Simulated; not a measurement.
# 1T-PtSeTe monolayer from above and from the side

1T-PtSeTe monolayer; a = 3.811 Å in the plane. This is the relaxed structure, by LDA.

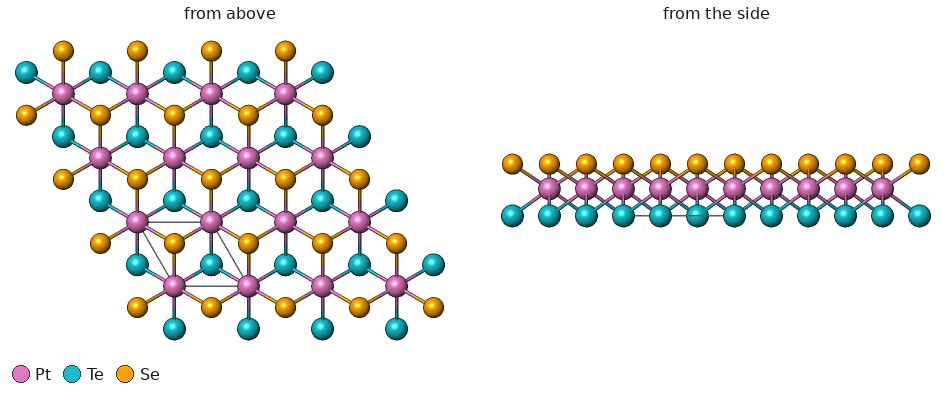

From bottom to top the planes hold Te, Pt, Se, and the layer measures 2.66 Å from the lowest to the highest nuclei. Each Pt has three Te and three Se neighbours, 2.54–2.61 Å away, at the corners of a distorted octahedron. Seen from above, the upper and lower neighbours of Pt show at different places, turned by about 60°, which tells the octahedron from a prism.

Run time: 45 s on 4 threads of Intel Xeon Platinum 8488C (Sapphire Rapids), shared host (cell relaxation, LDA, TePtSe, 3 atoms, k-mesh 12×12×1, cutoff 420 eV).
